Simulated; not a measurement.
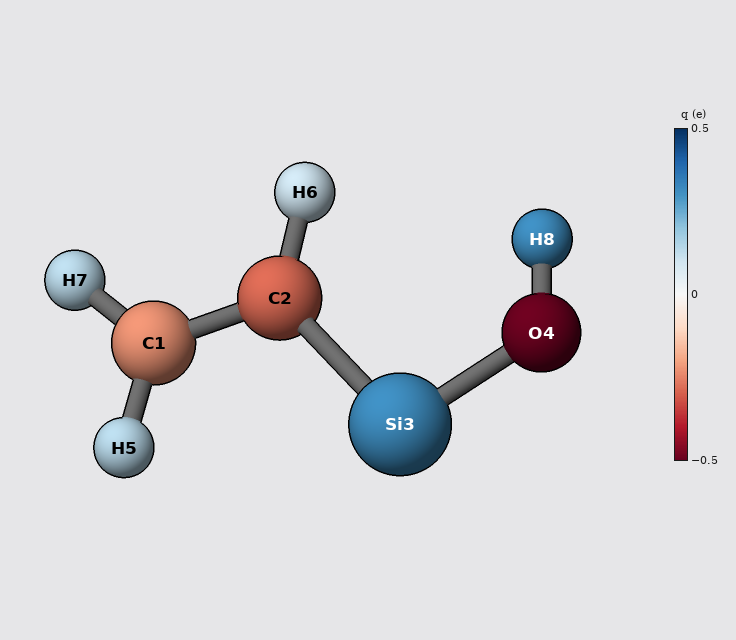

Atoms are coloured by their Mulliken charges. Computed geometry: PBE0-D4/def2-TZVP optimisation. No frequency run is at hand to confirm it as a minimum. Properties computed with RKS PBE0-D4/def2-TZVP.

Question: Which atom carries the highest charge (most positive or least negative)?

Answer: Si3, H8 (0.31 e).

Question: And the lowest?

Answer: O4 (−0.49 e).

Give the Mulliken charges atom by atom.

```csv
atom,value (e)
C1,−0.22
C2,−0.28
Si3,0.31
O4,−0.49
H5,0.14
H6,0.10
H7,0.13
H8,0.31
```

Mulliken values depend strongly on the basis set and can even reverse the polarity of a bond.

Time and hardware: the PBE0-D4/def2-TZVP run behind this (8 atoms in its input) needed 28 s of wall time on 2 threads of Arm Neoverse V2. The host was shared with other jobs. The program was a development build.
